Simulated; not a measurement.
**AlBClH₂ (doublet): density, localisation and related maps**

Input

```
crystal:
  periodic: [false, false, false]
  atoms:
    - {symbol: B, position_ang: [0.560799, 0.530476, -0.118829]}
    - {symbol: Al, position_ang: [-0.569767, -1.222277, -0.034874]}
    - {symbol: Cl, position_ang: [0.012473, 1.845656, -1.150807]}
    - {symbol: H, position_ang: [-1.746057, -1.721246, 0.920422]}
    - {symbol: H, position_ang: [1.657960, 0.652275, 0.342621]}
basis:
  gaussian: {orbitals: def2-TZVPP}
magnetization: {spin_polarized: true, initial_magnetization: 1}
hamiltonian: {xc: pbe0, dispersion: d4}
output: {orbitals: {seedname: orbitals}}
```

Launched as:

```sh
dft run in.yaml --threads 2 --pin off --events-out ev --progress --plain --max-ram 4352MiB
```

Geometry: PBE0-D4/def2-TZVP.

These are results of an electronic-structure code, UKS PBE0-D4/def2-TZVPP, not measurements.

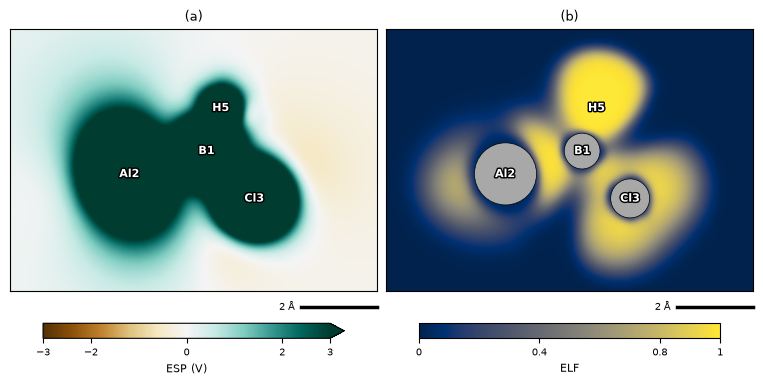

Figure 1. (a) molecular electrostatic potential; (b) ELF on the plane of atoms Al2, B1 and Cl3. Grey discs cover the atomic cores in the ELF map.

Describe what can be read from this map.

Atoms in the plane: B, Al, Cl and H. B–Cl (1.76 Å): the ELF peaks at about 0.90 between the atoms: a polar covalent bond. Al–B (2.09 Å): the ELF peaks at about 1 between the atoms, as expected for a covalent bond. B–H (1.20 Å): the ELF climbs to about 1 towards the hydrogen, as it does in any bond to H: an ordinary covalent bond to hydrogen. The ELF also peaks beside Cl3, away from the bonds: non-bonding electrons, paired or unpaired. In this plane, outside the dense part of the molecule, the potential is most negative (−0.6 V) near Cl3.

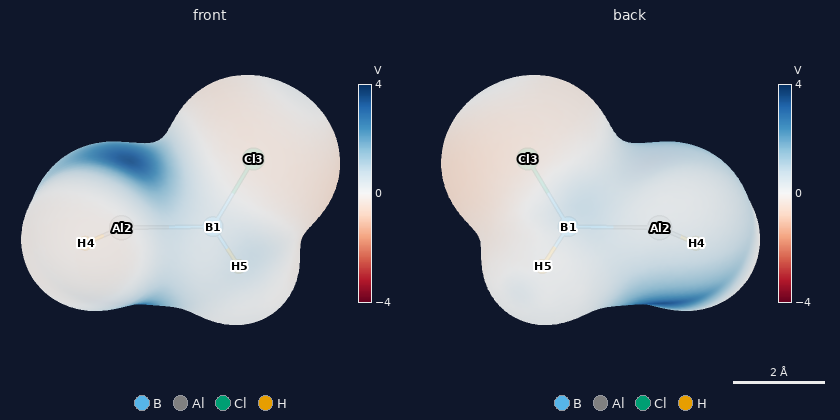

Figure 2. The electrostatic potential painted on the density surface at 0.002 e/bohr³, seen from the front and from behind; the colour scale runs from red (negative) to blue (positive).

Which sites attract a positive test charge, and which a negative one?

A positive charge is drawn to the negative regions and a negative charge to the positive ones. The most negative region (about −0.6 V) lies over Cl3, the most positive (about +3.3 V) over Al2. Cl3 shows a σ-hole: about +0.2 V at the tip opposite its bond, against about −0.3 V on its flanks.

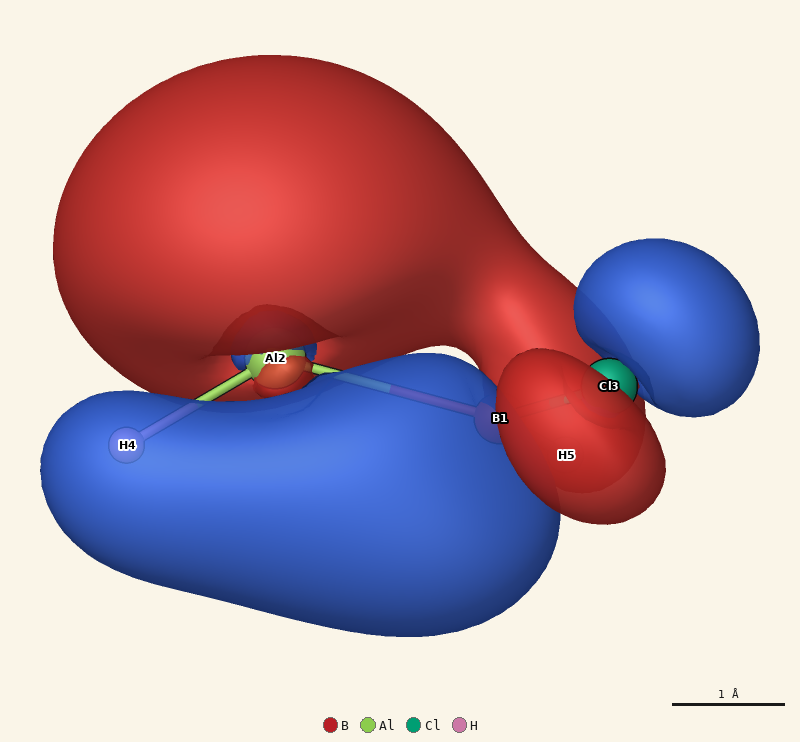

Figure 3. One frontier orbital at ±0.06 Å⁻³ᐟ² (blue and red are the two phases), seen from one side.

Which orbital is it: HOMO (α) or LUMO (α)?

The HOMO (α), at −5.49 eV. By Hirshfeld shares it lies mainly on Al2 (about 65 %), B1 (about 20 %) and Cl3 (about 5 %).

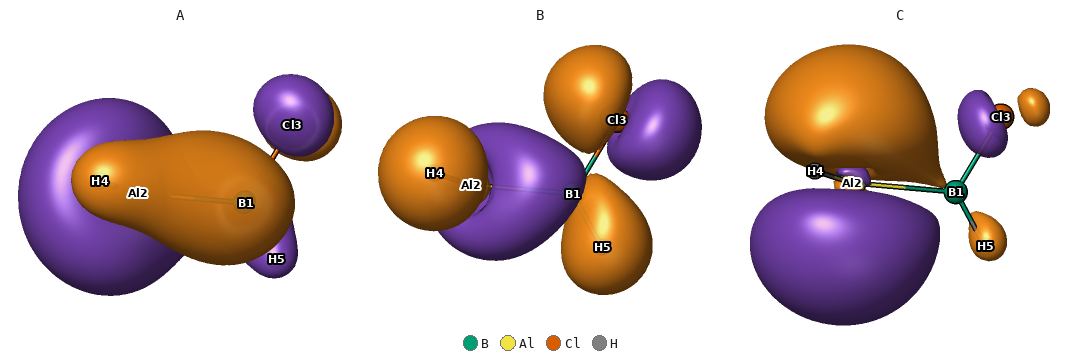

Figure 4. Three frontier orbitals at ±0.08 Å⁻³ᐟ² (orange and purple are the two phases), in no order.

Which picture is the HOMO−1, the HOMO and the LUMO? All are α orbitals.

B is the HOMO−1 (α) (−7.63 eV). By Hirshfeld shares it lies mainly on Cl3 (about 30 %), Al2 (about 25 %), B1 (about 20 %), H4 (about 15 %) and H5 (about 10 %). A is the HOMO (α) (−5.49 eV). It lies mainly on Al2 (about 65 %), B1 (about 20 %) and Cl3 (about 5 %). C is the LUMO (α) (−2.12 eV). Its weight (Hirshfeld) is mainly on Al2 (about 80 %) and B1 (about 10 %).

What is the gap between the highest occupied and lowest empty α orbitals?

3.37 eV between the orbital energies.

Cost: the PBE0-D4/def2-TZVPP run behind this (5 atoms in its input) took 3.3 s of wall time on 2 threads of Arm Neoverse V1. The host was shared, so the time is rough. The program was a development build.
